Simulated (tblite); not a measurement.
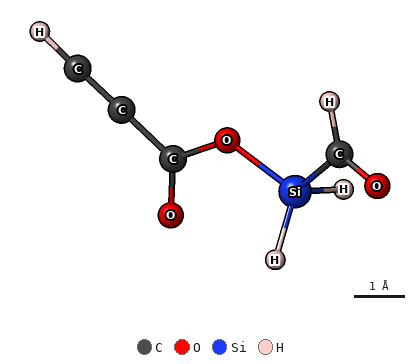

Fig. 1: The starting structure (ball-and-stick view, seen at a tilt).

## Geometry relaxation of C$_{4}$H$_{4}$O$_{3}$Si (part 1 of 2)

- system: C$_{4}$H$_{4}$O$_{3}$Si, SMILES C#CC(=O)O[SiH2]C=O
- method: GFN2-xTB geometry optimisation, gas phase (tblite 0.8.0)

It belongs to a series of runs on one base structure; here: constitutional isomer.

### The input
```
{"job": {"kind": "relax", "xc": "GFN2-xTB", "basis": "xTB"}, "charge": 0, "multiplicity": 1}
C      3.642900    -0.033000     0.636900
C      2.517400    -0.393000     0.333500
C      1.200300    -0.840600    -0.019700
O      0.960200    -1.924100    -0.576200
O      0.160400     0.042000     0.277800
Si    -1.514800    -0.265200    -0.077000
C     -2.395500     1.365900     0.046700
O     -3.472100     1.561100    -0.472800
H      4.619400     0.306500     0.910500
H     -2.120900    -1.117000     0.985600
H     -1.714700    -0.833500    -1.409300
H     -1.881400     2.130200     0.632300
```

The first line tells a small driver script what to run in tblite; the rest is the geometry in Å.

Command:
```bash
OMP_NUM_THREADS=1 python <driver script> task.json out
```

### Output
```
step      E/eV     max force
  0    -665.39992    3.055
  1    -665.47870    3.984
  2    -665.60424    2.586
  3    -665.61779    2.046
  4    -665.66781    0.486
  5    -665.68909    0.484
  6    -665.71303    0.726
  7    -665.73180    0.701
  8    -665.74337    0.272
  9    -665.74969    0.237
 10    -665.75385    0.271
 11    -665.75660    0.186
 12    -665.75859    0.153
 13    -665.76065    0.162
 14    -665.76369    0.211
 15    -665.76793    0.233
 16    -665.77237    0.198
 17    -665.77545    0.154
 18    -665.77757    0.156
 19    -665.77936    0.122
 20    -665.78093    0.131
 21    -665.78234    0.112
 22    -665.78352    0.095
 23    -665.78449    0.086
 24    -665.78532    0.112
 25    -665.78607    0.103
 26    -665.78687    0.083
 27    -665.78784    0.093
 28    -665.78878    0.081
 29    -665.78948    0.069
 30    -665.79003    0.065
 31    -665.79071    0.094
 32    -665.79190    0.127
 33    -665.79382    0.140
 34    -665.79610    0.155
 35    -665.79794    0.152
 36    -665.79927    0.124
 37    -665.80037    0.143
 38    -665.80116    0.120
 39    -665.80197    0.061
 40    -665.80247    0.058
 41    -665.80282    0.056
 42    -665.80341    0.072
 43    -665.80390    0.067
 44    -665.80416    0.040
 45    -665.80427    0.032
 46    -665.80441    0.036
 47    -665.80465    0.052
 48    -665.80503    0.078
 49    -665.80551    0.092
 50    -665.80592    0.078
 51    -665.80617    0.045
 52    -665.80629    0.027
 53    -665.80637    0.024
 54    -665.80644    0.034
 55    -665.80653    0.037
 56    -665.80665    0.033
 57    -665.80679    0.037
 58    -665.80691    0.036
 59    -665.80702    0.041
 60    -665.80715    0.045
 61    -665.80731    0.037
 62    -665.80746    0.033
 63    -665.80757    0.034
 64    -665.80765    0.043
 65    -665.80774    0.044
 66    -665.80783    0.031
 67    -665.80789    0.026
 68    -665.80794    0.026
 69    -665.80799    0.027
 70    -665.80804    0.023
 71    -665.80808    0.020
 72    -665.80810    0.014
 73    -665.80811    0.013
 74    -665.80814    0.020
 75    -665.80818    0.023
 76    -665.80822    0.018
 77    -665.80824    0.008
```

### Trajectory as extended XYZ (Å, eV, eV/Å), 40 of the 78 frames kept, from step=0 to step=77
```
12
Properties=species:S:1:pos:R:3:forces:R:3 step=0 energy=-665.39992
C     3.6429   -0.0330    0.6369   -1.3340  -0.3460  -0.3210
C     2.5174   -0.3930    0.3335    1.2750   0.6890   0.5300
C     1.2003   -0.8406   -0.0197   -2.1930  -1.5460  -1.1110
O     0.9602   -1.9241   -0.5762    0.6990   2.6130   1.4200
O     0.1604    0.0420    0.2778    0.2660  -1.2220  -0.5720
Si   -1.5148   -0.2652   -0.0770    1.5360  -1.4620   0.2130
C    -2.3955    1.3659    0.0467   -0.5740   0.5380  -0.4540
O    -3.4721    1.5611   -0.4728    0.5020   0.0780   0.4080
H     4.6194    0.3065    0.9105   -0.5960  -0.2660  -0.2030
H    -2.1209   -1.1170    0.9856    0.3920   0.1880  -0.2690
H    -1.7147   -0.8335   -1.4093    0.1670   0.0640   0.1250
H    -1.8814    2.1302    0.6323   -0.1390   0.6710   0.2340
12
Properties=species:S:1:pos:R:3:forces:R:3 step=2 energy=-665.60424
C     3.6420   -0.0310    0.6377   -2.4150  -0.6940  -0.6100
C     2.5110   -0.3868    0.3371    1.1510   0.7570   0.5220
C     1.1627   -0.8453   -0.0291    0.3830   0.9670   0.4690
O     0.9705   -1.8922   -0.5577   -0.1370  -0.8680  -0.3810
O     0.1642    0.0123    0.2637   -0.3640  -0.2000  -0.1260
Si   -1.4775   -0.2980   -0.0714    0.4410  -0.2210   0.0310
C    -2.3977    1.3747    0.0398    0.5580  -0.1810   0.0000
O    -3.4686    1.5650   -0.4667   -0.0560   0.1030   0.0750
H     4.6006    0.2984    0.9043    0.1000  -0.0330  -0.0080
H    -2.1102   -1.1128    0.9790    0.3470  -0.0110  -0.0750
H    -1.7100   -0.8324   -1.4065    0.1900  -0.0330   0.0350
H    -1.8857    2.1474    0.6378   -0.1970   0.4140   0.0680
12
Properties=species:S:1:pos:R:3:forces:R:3 step=4 energy=-665.66781
C     3.6209   -0.0353    0.6332   -0.2390   0.0070  -0.0240
C     2.5034   -0.3779    0.3413   -0.3630   0.2400   0.0830
C     1.1661   -0.8334   -0.0242   -0.0580  -0.4310  -0.2170
O     0.9712   -1.8978   -0.5587    0.1730   0.3170   0.2140
O     0.1570    0.0040    0.2591   -0.0880   0.0330   0.0140
Si   -1.4629   -0.3079   -0.0705    0.0250  -0.0280  -0.0870
C    -2.3872    1.3725    0.0376    0.2620  -0.0050  -0.0120
O    -3.4653    1.5671   -0.4622    0.2680  -0.0540   0.1610
H     4.5933    0.2938    0.9012   -0.3170  -0.1710  -0.1200
H    -2.0997   -1.1128    0.9764    0.3060  -0.0740   0.0010
H    -1.7042   -0.8332   -1.4052    0.1840  -0.0610  -0.0060
H    -1.8914    2.1601    0.6401   -0.1520   0.2270  -0.0070
12
Properties=species:S:1:pos:R:3:forces:R:3 step=6 energy=-665.71303
C     3.5960   -0.0357    0.6301   -0.3660  -0.0380  -0.0600
C     2.4704   -0.3572    0.3487    0.0790   0.2170   0.1020
C     1.1614   -0.8379   -0.0279   -0.1640   0.4450   0.2440
O     0.9812   -1.8939   -0.5517   -0.0220  -0.6620  -0.2970
O     0.1485   -0.0025    0.2556    0.0930   0.1110   0.0460
Si   -1.4492   -0.3181   -0.0749   -0.2420   0.2210  -0.0690
C    -2.3657    1.3733    0.0348    0.6180   0.0470   0.3520
O    -3.4440    1.5640   -0.4483   -0.3470  -0.0740  -0.2230
H     4.5661    0.2791    0.8908   -0.0540  -0.0450  -0.0270
H    -2.0716   -1.1179    0.9746    0.2080  -0.1430   0.0730
H    -1.6879   -0.8380   -1.4055    0.1360  -0.1070  -0.1170
H    -1.9041    2.1842    0.6417    0.0620   0.0280  -0.0220
12
Properties=species:S:1:pos:R:3:forces:R:3 step=8 energy=-665.74337
C     3.5655   -0.0346    0.6271   -0.0010   0.0510   0.0250
C     2.4348   -0.3312    0.3576    0.0040  -0.0310  -0.0240
C     1.1473   -0.8378   -0.0277   -0.1630   0.0270   0.0500
O     0.9919   -1.9055   -0.5512   -0.0710  -0.0880  -0.0340
O     0.1439   -0.0020    0.2546   -0.0690   0.0340  -0.0380
Si   -1.4492   -0.3169   -0.0824   -0.1340   0.1500   0.0040
C    -2.3351    1.3802    0.0416   -0.0190   0.1290   0.1590
O    -3.4238    1.5536   -0.4391   -0.1050  -0.1270  -0.1540
H     4.5384    0.2633    0.8800    0.0900   0.0450   0.0310
H    -2.0355   -1.1299    0.9768    0.1230  -0.1240   0.0550
H    -1.6661   -0.8479   -1.4118    0.0790  -0.0740  -0.1190
H    -1.9109    2.2080    0.6427    0.2680   0.0070   0.0450
12
Properties=species:S:1:pos:R:3:forces:R:3 step=10 energy=-665.75385
C     3.5583   -0.0314    0.6279    0.0560   0.0570   0.0360
C     2.4270   -0.3271    0.3583   -0.0380  -0.0920  -0.0350
C     1.1365   -0.8391   -0.0261    0.0050  -0.1180  -0.0570
O     0.9899   -1.9111   -0.5518   -0.1000   0.2170   0.1270
O     0.1384    0.0014    0.2527   -0.1090  -0.0360  -0.0720
Si   -1.4586   -0.3079   -0.0848    0.0060  -0.0870  -0.0050
C    -2.3331    1.3886    0.0501   -0.0700  -0.0220   0.0100
O    -3.4203    1.5438   -0.4433   -0.0220   0.0400  -0.0170
H     4.5363    0.2621    0.8791   -0.0250   0.0230   0.0040
H    -2.0197   -1.1400    0.9803    0.1090  -0.0500  -0.0270
H    -1.6562   -0.8540   -1.4193    0.0570   0.0160   0.0230
H    -1.8974    2.2139    0.6451    0.1310   0.0530   0.0140
12
Properties=species:S:1:pos:R:3:forces:R:3 step=12 energy=-665.75859
C     3.5532   -0.0272    0.6294   -0.0330   0.0180   0.0080
C     2.4229   -0.3287    0.3578    0.0310  -0.0420   0.0020
C     1.1306   -0.8390   -0.0251    0.0210   0.0470   0.0000
O     0.9818   -1.9090   -0.5481   -0.0980  -0.0060   0.0300
O     0.1303    0.0011    0.2473    0.0230   0.0450  -0.0160
Si   -1.4633   -0.3086   -0.0864   -0.0100  -0.0830  -0.0060
C    -2.3346    1.3921    0.0557    0.0210  -0.0640  -0.0170
O    -3.4192    1.5416   -0.4459    0.0230   0.1330   0.0710
H     4.5333    0.2627    0.8787   -0.0440   0.0230   0.0010
H    -2.0036   -1.1491    0.9807    0.0620  -0.0590  -0.0190
H    -1.6470   -0.8565   -1.4223    0.0220   0.0290   0.0260
H    -1.8832    2.2201    0.6464   -0.0200  -0.0420  -0.0820
12
Properties=species:S:1:pos:R:3:forces:R:3 step=14 energy=-665.76369
C     3.5456   -0.0207    0.6321   -0.0690  -0.0160  -0.0130
C     2.4196   -0.3345    0.3571    0.0220   0.0150   0.0110
C     1.1248   -0.8361   -0.0247   -0.0600   0.1130   0.0440
O     0.9644   -1.9060   -0.5404   -0.0500  -0.1970  -0.0580
O     0.1235    0.0051    0.2398    0.1180   0.1490   0.0410
Si   -1.4676   -0.3168   -0.0881    0.0320   0.0460   0.0310
C    -2.3341    1.3902    0.0601    0.0720  -0.0230  -0.0230
O    -3.4163    1.5515   -0.4422    0.0110   0.1150   0.0810
H     4.5260    0.2655    0.8785    0.0010   0.0400   0.0180
H    -1.9804   -1.1650    0.9795   -0.0060  -0.1040   0.0340
H    -1.6350   -0.8570   -1.4239   -0.0240  -0.0090  -0.0620
H    -1.8692    2.2230    0.6404   -0.0470  -0.1290  -0.1040
12
Properties=species:S:1:pos:R:3:forces:R:3 step=16 energy=-665.77237
C     3.5301   -0.0086    0.6371   -0.0520  -0.0510  -0.0300
C     2.4132   -0.3471    0.3549   -0.0490   0.0600  -0.0110
C     1.1099   -0.8304   -0.0244   -0.0900  -0.0040   0.0310
O     0.9268   -1.9059   -0.5253    0.0120  -0.1090  -0.0170
O     0.1189    0.0255    0.2285    0.1230   0.1480   0.0450
Si   -1.4724   -0.3299   -0.0885    0.1210   0.1110   0.0510
C    -2.3301    1.3840    0.0649    0.0170   0.0550  -0.0700
O    -3.4106    1.5805   -0.4285   -0.0270  -0.0200   0.0400
H     4.5122    0.2751    0.8799   -0.0050   0.0430   0.0250
H    -1.9375   -1.2037    0.9795   -0.0500  -0.0800   0.0200
H    -1.6151   -0.8575   -1.4312   -0.0670  -0.0250  -0.0790
H    -1.8442    2.2173    0.6211    0.0670  -0.1280  -0.0060
12
Properties=species:S:1:pos:R:3:forces:R:3 step=18 energy=-665.77757
C     3.5208   -0.0047    0.6385    0.0070  -0.0400  -0.0200
C     2.4076   -0.3522    0.3525   -0.0590   0.0360  -0.0220
C     1.0994   -0.8291   -0.0234    0.0180  -0.0540   0.0060
O     0.9056   -1.9086   -0.5160   -0.0100   0.0690   0.0690
O     0.1235    0.0449    0.2248    0.0150   0.0110  -0.0050
Si   -1.4683   -0.3327   -0.0864    0.0720   0.0240  -0.0140
C    -2.3275    1.3817    0.0624   -0.0050   0.0140  -0.0590
O    -3.4098    1.5970   -0.4180   -0.0450  -0.0840   0.0030
H     4.5034    0.2833    0.8823   -0.0730   0.0220   0.0090
H    -1.9178   -1.2283    0.9791   -0.0100   0.0210  -0.0700
H    -1.6090   -0.8578   -1.4373   -0.0490   0.0150   0.0410
H    -1.8266    2.2059    0.6097    0.1390  -0.0320   0.0620
12
Properties=species:S:1:pos:R:3:forces:R:3 step=20 energy=-665.78093
C     3.5159   -0.0070    0.6369    0.0120  -0.0170  -0.0100
C     2.4020   -0.3509    0.3501    0.0140   0.0030  -0.0080
C     1.0954   -0.8294   -0.0211    0.0400   0.0120  -0.0060
O     0.8957   -1.9094   -0.5088   -0.0380   0.0580   0.0760
O     0.1289    0.0560    0.2238   -0.0530  -0.0530  -0.0240
Si   -1.4606   -0.3306   -0.0860   -0.0350  -0.0280  -0.0530
C    -2.3256    1.3818    0.0565    0.0310  -0.0360   0.0140
O    -3.4126    1.5983   -0.4121    0.0240  -0.0560   0.0270
H     4.4947    0.2892    0.8845   -0.0520   0.0180   0.0070
H    -1.9116   -1.2377    0.9739    0.0220   0.0760  -0.1040
H    -1.6113   -0.8570   -1.4378   -0.0200   0.0260   0.0750
H    -1.8097    2.1961    0.6081    0.0560  -0.0030   0.0070
12
Properties=species:S:1:pos:R:3:forces:R:3 step=22 energy=-665.78352
C     3.5095   -0.0083    0.6356    0.0060   0.0030  -0.0030
C     2.3961   -0.3503    0.3475    0.0350  -0.0080  -0.0050
C     1.0907   -0.8269   -0.0187   -0.0300   0.0480  -0.0010
O     0.8804   -1.9084   -0.4963   -0.0200  -0.0400   0.0350
O     0.1284    0.0643    0.2195   -0.0370  -0.0110  -0.0110
Si   -1.4571   -0.3313   -0.0892   -0.0460   0.0020  -0.0300
C    -2.3206    1.3800    0.0545    0.0540  -0.0370   0.0600
O    -3.4117    1.5978   -0.4038    0.0740  -0.0150   0.0570
H     4.4825    0.2963    0.8868    0.0300   0.0300   0.0200
H    -1.8978   -1.2462    0.9631   -0.0070   0.0460  -0.0480
H    -1.6111   -0.8558   -1.4358   -0.0240  -0.0080  -0.0250
H    -1.7880    2.1881    0.6051   -0.0350  -0.0110  -0.0500
12
Properties=species:S:1:pos:R:3:forces:R:3 step=24 energy=-665.78532
C     3.5046   -0.0075    0.6351    0.0110   0.0180   0.0030
C     2.3926   -0.3518    0.3447    0.0010   0.0030  -0.0120
C     1.0842   -0.8232   -0.0175   -0.0350  -0.0030   0.0140
O     0.8646   -1.9086   -0.4826    0.0070  -0.0470   0.0220
O     0.1248    0.0716    0.2144    0.0110   0.0310  -0.0090
Si   -1.4578   -0.3331   -0.0939    0.0180   0.0040  -0.0210
C    -2.3132    1.3756    0.0575    0.0250  -0.0030   0.0400
O    -3.4061    1.5989   -0.3929    0.0220  -0.0030   0.0440
H     4.4742    0.3043    0.8900    0.0400   0.0190   0.0160
H    -1.8846   -1.2531    0.9523   -0.0520  -0.0120   0.0250
H    -1.6108   -0.8557   -1.4373   -0.0340  -0.0300  -0.1020
H    -1.7714    2.1818    0.5984   -0.0140   0.0220  -0.0180
12
Properties=species:S:1:pos:R:3:forces:R:3 step=26 energy=-665.78687
C     3.5031   -0.0065    0.6344    0.0030   0.0290   0.0070
C     2.3917   -0.3524    0.3415   -0.0080   0.0130  -0.0060
C     1.0789   -0.8212   -0.0158    0.0380  -0.0470   0.0190
O     0.8542   -1.9112   -0.4697    0.0110   0.0090   0.0360
O     0.1234    0.0782    0.2103    0.0320   0.0080  -0.0300
Si   -1.4569   -0.3344   -0.1000    0.0320  -0.0480  -0.0370
C    -2.3057    1.3713    0.0621   -0.0160   0.0270  -0.0060
O    -3.4007    1.5981   -0.3809   -0.0470  -0.0040   0.0220
H     4.4710    0.3120    0.8938   -0.0140  -0.0110  -0.0060
H    -1.8818   -1.2560    0.9444   -0.0550  -0.0270   0.0350
H    -1.6154   -0.8570   -1.4446   -0.0190  -0.0100  -0.0690
H    -1.7606    2.1781    0.5926    0.0430   0.0620   0.0350
12
Properties=species:S:1:pos:R:3:forces:R:3 step=28 energy=-665.78878
C     3.5032   -0.0045    0.6334   -0.0150   0.0350   0.0110
C     2.3921   -0.3503    0.3377    0.0080   0.0030   0.0140
C     1.0772   -0.8212   -0.0118    0.0710  -0.0390  -0.0010
O     0.8475   -1.9156   -0.4531    0.0180   0.0240   0.0470
O     0.1248    0.0837    0.2040    0.0140  -0.0410  -0.0520
Si   -1.4532   -0.3382   -0.1105   -0.0190  -0.0450  -0.0210
C    -2.2976    1.3686    0.0673   -0.0280   0.0350  -0.0420
O    -3.3974    1.5931   -0.3650   -0.0560   0.0060   0.0290
H     4.4688    0.3196    0.8981   -0.0380  -0.0260  -0.0240
H    -1.8895   -1.2555    0.9368   -0.0160  -0.0090  -0.0100
H    -1.6258   -0.8593   -1.4586    0.0180   0.0240   0.0160
H    -1.7489    2.1790    0.5899    0.0430   0.0330   0.0340
12
Properties=species:S:1:pos:R:3:forces:R:3 step=30 energy=-665.79003
C     3.5013   -0.0007    0.6336   -0.0160   0.0280   0.0110
C     2.3919   -0.3487    0.3363    0.0060  -0.0110   0.0180
C     1.0787   -0.8222   -0.0088   -0.0020  -0.0100  -0.0180
O     0.8443   -1.9192   -0.4402    0.0420  -0.0390   0.0300
O     0.1261    0.0848    0.1963   -0.0160  -0.0340  -0.0450
Si   -1.4518   -0.3428   -0.1180   -0.0360   0.0360   0.0160
C    -2.2933    1.3694    0.0686   -0.0080   0.0160  -0.0250
O    -3.3984    1.5909   -0.3527   -0.0110   0.0210   0.0470
H     4.4652    0.3228    0.8992    0.0140  -0.0040  -0.0130
H    -1.8938   -1.2570    0.9318    0.0060   0.0040  -0.0360
H    -1.6302   -0.8597   -1.4675    0.0300   0.0260   0.0320
H    -1.7390    2.1817    0.5896   -0.0090  -0.0330  -0.0170
12
Properties=species:S:1:pos:R:3:forces:R:3 step=32 energy=-665.79190
C     3.4952    0.0094    0.6358   -0.0010   0.0070   0.0060
C     2.3904   -0.3491    0.3358   -0.0190  -0.0080   0.0080
C     1.0790   -0.8247   -0.0063   -0.0910  -0.0100  -0.0120
O     0.8396   -1.9282   -0.4166    0.0720  -0.1050   0.0030
O     0.1256    0.0854    0.1790   -0.0270   0.0060  -0.0200
Si   -1.4538   -0.3468   -0.1269   -0.0010   0.1140   0.0330
C    -2.2875    1.3717    0.0682   -0.0110  -0.0180   0.0310
O    -3.4015    1.5935   -0.3292    0.0290   0.0360   0.0440
H     4.4593    0.3280    0.8994    0.0700   0.0290   0.0070
H    -1.8933   -1.2640    0.9207    0.0060   0.0080  -0.0340
H    -1.6304   -0.8576   -1.4772    0.0180   0.0080   0.0020
H    -1.7214    2.1816    0.5855   -0.0440  -0.0670  -0.0660
12
Properties=species:S:1:pos:R:3:forces:R:3 step=34 energy=-665.79610
C     3.4827    0.0343    0.6411    0.0150  -0.0480  -0.0130
C     2.3876   -0.3490    0.3354   -0.0470   0.0180  -0.0030
C     1.0772   -0.8349   -0.0010   -0.0960  -0.0710   0.0190
O     0.8392   -1.9586   -0.3553    0.0790  -0.0430  -0.0020
O     0.1234    0.0839    0.1335    0.0130   0.0090   0.0080
Si   -1.4594   -0.3475   -0.1496    0.0490   0.1100   0.0060
C    -2.2742    1.3754    0.0706   -0.1030  -0.0500   0.1040
O    -3.4083    1.5997   -0.2651    0.0740   0.0470   0.0140
H     4.4517    0.3431    0.9004    0.0410   0.0540   0.0110
H    -1.9007   -1.2739    0.8882    0.0100   0.0150  -0.0200
H    -1.6340   -0.8506   -1.5016   -0.0040  -0.0080  -0.0330
H    -1.6840    2.1773    0.5715   -0.0310  -0.0350  -0.0900
12
Properties=species:S:1:pos:R:3:forces:R:3 step=36 energy=-665.79927
C     3.4770    0.0481    0.6433    0.0190  -0.0720  -0.0210
C     2.3855   -0.3461    0.3353   -0.0240   0.0250   0.0130
C     1.0756   -0.8464    0.0046    0.0390  -0.0590   0.0360
O     0.8479   -1.9840   -0.3102    0.0250   0.0520   0.0090
O     0.1234    0.0798    0.1012    0.0410  -0.0470   0.0140
Si   -1.4614   -0.3415   -0.1678    0.0210  -0.0220  -0.0280
C    -2.2684    1.3746    0.0787   -0.0870  -0.0120   0.0880
O    -3.4117    1.6035   -0.2172   -0.0160   0.0430  -0.0200
H     4.4493    0.3568    0.9017   -0.0610   0.0370  -0.0140
H    -1.9132   -1.2732    0.8611    0.0270   0.0150  -0.0140
H    -1.6413   -0.8450   -1.5205   -0.0050   0.0090  -0.0200
H    -1.6614    2.1728    0.5578    0.0210   0.0310  -0.0420
12
Properties=species:S:1:pos:R:3:forces:R:3 step=38 energy=-665.80116
C     3.4725    0.0526    0.6431   -0.0030  -0.0620  -0.0210
C     2.3810   -0.3427    0.3354    0.0360   0.0000   0.0410
C     1.0745   -0.8563    0.0124    0.0660  -0.0330  -0.0040
O     0.8511   -2.0022   -0.2744   -0.0020   0.1160   0.0290
O     0.1257    0.0775    0.0780    0.0250  -0.1010   0.0150
Si   -1.4600   -0.3389   -0.1837   -0.0510  -0.0710  -0.0180
C    -2.2679    1.3714    0.0921   -0.0700   0.0740  -0.0250
O    -3.4150    1.6115   -0.1809    0.0270  -0.0090   0.0190
H     4.4413    0.3725    0.9027   -0.0710   0.0280  -0.0240
H    -1.9162   -1.2752    0.8384    0.0360  -0.0020  -0.0040
H    -1.6468   -0.8406   -1.5374    0.0040   0.0300  -0.0060
H    -1.6389    2.1697    0.5421    0.0030   0.0290  -0.0010
12
Properties=species:S:1:pos:R:3:forces:R:3 step=39 energy=-665.80197
C     3.4740    0.0494    0.6425    0.0090  -0.0470  -0.0150
C     2.3810   -0.3423    0.3371    0.0320  -0.0070   0.0350
C     1.0766   -0.8568    0.0125    0.0410   0.0180  -0.0020
O     0.8544   -2.0002   -0.2800   -0.0060   0.0030   0.0070
O     0.1262    0.0740    0.0814   -0.0110  -0.0420   0.0230
Si   -1.4606   -0.3391   -0.1818   -0.0410  -0.0360  -0.0050
C    -2.2716    1.3723    0.0933    0.0080   0.0440  -0.0410
O    -3.4162    1.6127   -0.1865   -0.0260  -0.0050   0.0150
H     4.4412    0.3714    0.9012   -0.0330   0.0360  -0.0140
H    -1.9151   -1.2738    0.8414    0.0270  -0.0150   0.0040
H    -1.6451   -0.8402   -1.5355   -0.0010   0.0270  -0.0140
H    -1.6435    2.1719    0.5426    0.0030   0.0250   0.0080
```

Cost: the GFN2-xTB geometry optimisation behind this (12 atoms in its input) needed 1.4 s of wall time on one thread of Intel Xeon at 2.5 GHz, with a peak memory of 0.18 GiB. The host was shared, so the time is rough.
